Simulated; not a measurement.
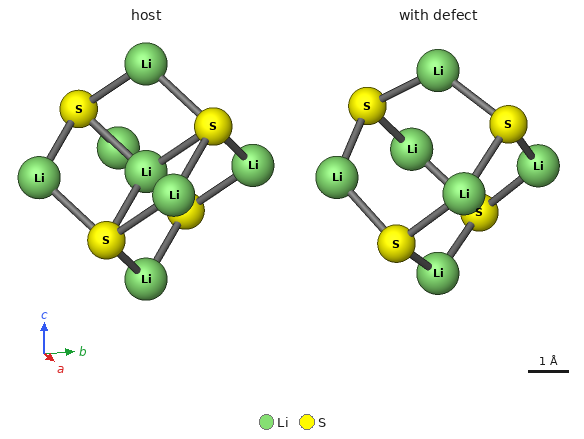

Left: perfect Li2S. Right: the same region with one point defect, after relaxing the atoms in a supercell of 96 sites. A ball-and-stick model of the atoms within 3.8 Å of one point, seen slightly off an axis.

Method: DFT, PBEsol, PAW, plane waves. Settings: plane-wave cutoff 420 eV; k-point mesh 1 × 1 × 1; mesh shifted by (0.25, 0.25, 0.25); collinear spin. Fermi-Dirac smearing of 0.01 eV. The axes drawn are those of the host's conventional cell.

Q: What kind of defect was made?

A: A lithium atom is taken out (a vacancy).

The charge state of the cell is 0.

Q: How does the lattice respond?

A: Around the empty Li site the host had 4 S at 2.45 Å, 6 Li at 2.83 Å; after relaxation the nearest atoms are 4 S at 2.57 Å, 6 Li at 2.65 to 2.68 Å. Of the host's atoms, a lithium atom moves furthest from its site, by 0.17 Å. The cell's net moment is 0.91 μB.

Time and hardware: the PBEsol relaxation behind this (95 atoms in its input) took 34 s of wall time on one NVIDIA H100 GPU, with 4 threads of AMD EPYC 7R13. The machine was shared, and the program was a development build.
